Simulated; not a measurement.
CH$_{3}$NO$_{4}$Ti

The calculation's input:

```
crystal:
  periodic: [false, false, false]
  atoms:
    - {symbol: C, position_ang: [1.147154, -2.252531, 1.007554]}
    - {symbol: N, position_ang: [0.651976, -1.260875, 0.536855]}
    - {symbol: O, position_ang: [1.628335, -3.216747, 1.465095]}
    - {symbol: O, position_ang: [-1.178306, -0.132102, -1.554448]}
    - {symbol: O, position_ang: [-1.070213, 1.143483, 1.036669]}
    - {symbol: O, position_ang: [1.160025, 1.382510, -0.785569]}
    - {symbol: Ti, position_ang: [-0.123384, 0.311864, -0.205196]}
    - {symbol: H, position_ang: [-2.134014, -0.144677, -1.662296]}
    - {symbol: H, position_ang: [-0.929935, 1.954776, 1.533944]}
    - {symbol: H, position_ang: [1.463911, 1.624538, -1.665473]}
basis:
  gaussian:
    orbitals: def2-SVPD
hamiltonian:
  xc: {name: PBE0}
output:
  forces: true
  orbitals: {seedname: orbitals}
```

Run with:

```sh
dft run input.yaml --threads 2 --pin off --max-ram 6090MiB --events-out events.jsonl --progress --plain --runs-dir runs
```

Geometry: PBE0-D4/def2-SVP.

Level of theory: isolated molecule in a Gaussian basis; Kohn-Sham density functional theory, functional PBE0.

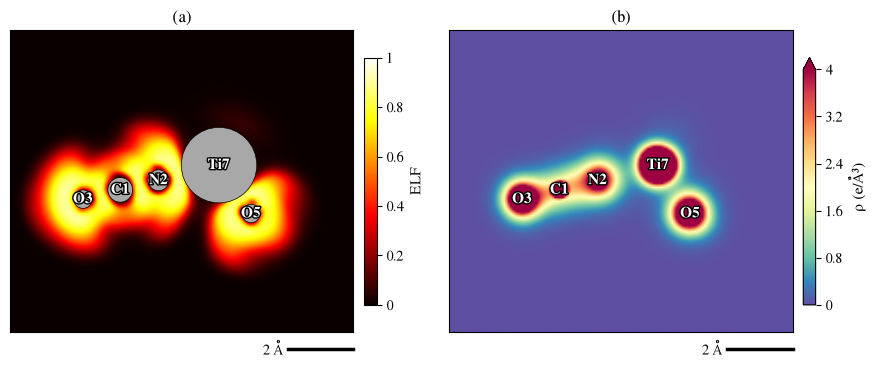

Figure 1. (a) ELF; (b) electron density on the plane of atoms N2, Ti7 and O5. Grey discs cover the atomic cores in the ELF map.

> What does the map show?

Atoms in the plane: C, N, O and Ti.
C–O (1.17 Å): ρ is about 3.5 e/Å³ halfway; the ELF peaks at about 0.85 between the atoms; a multiple bond.
C–N (1.20 Å): the density is about 3 e/Å³ at the midpoint; the ELF peaks at about 0.85 between the atoms; a short, multiple covalent bond.
Ti–O (1.77 Å): ρ at the midpoint is about 1.1 e/Å³; the ELF peaks at about 0.85 in the valence shell of O, 0.5 Å from its nucleus, and drops to about 0.25 between the two atoms.
Ti–N (1.90 Å): ρ at the midpoint is about 0.82 e/Å³; the ELF peaks at about 0.90 in the valence shell of N, 0.6 Å from its nucleus, and is about 0.25 at the midpoint.
The ELF also peaks beside O3, away from the bonds: lone-pair regions.

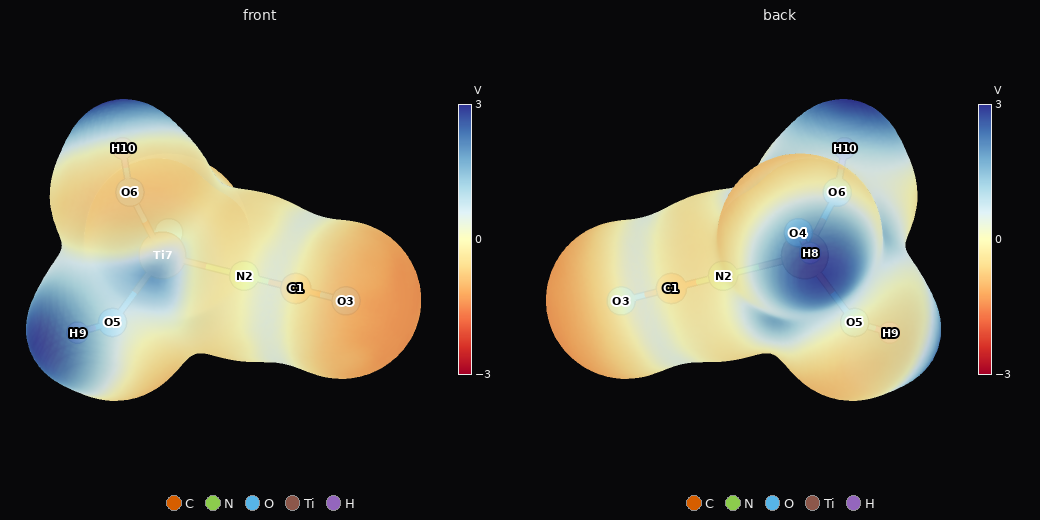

Figure 2. The electrostatic potential painted on the density surface at 0.002 e/bohr³, seen from the front and from behind; the colour scale runs from red (negative) to blue (positive).

> Which sites attract a positive test charge, and which a negative one?

A positive charge is drawn to the negative regions and a negative charge to the positive ones. The most negative region (about −1.4 V) lies over O3, the most positive (about +2.9 V) over H8, H9 and H10. O3 is a likely acceptor of a hydrogen bond.

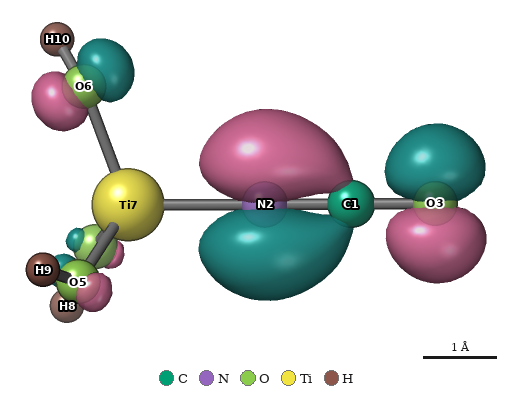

Figure 3. The HOMO at ±0.15 Å⁻³ᐟ² (teal and pink are the two phases), seen across its widest extent.

> What is the character of this orbital?

Its weight (Hirshfeld) is mainly on N2 (about 45 %), O3 (about 30 %) and C1 (about 10 %); largely a combination of lone pairs on N2 and O3. It is one of a degenerate set, so its orientation is arbitrary. Its energy is −8.35 eV.

The run behind this (10 atoms in its input) took 8.1 s of wall time on 2 threads of Intel Xeon Platinum 8488C (Sapphire Rapids). The host was shared, so the time is rough. The program was a development build.
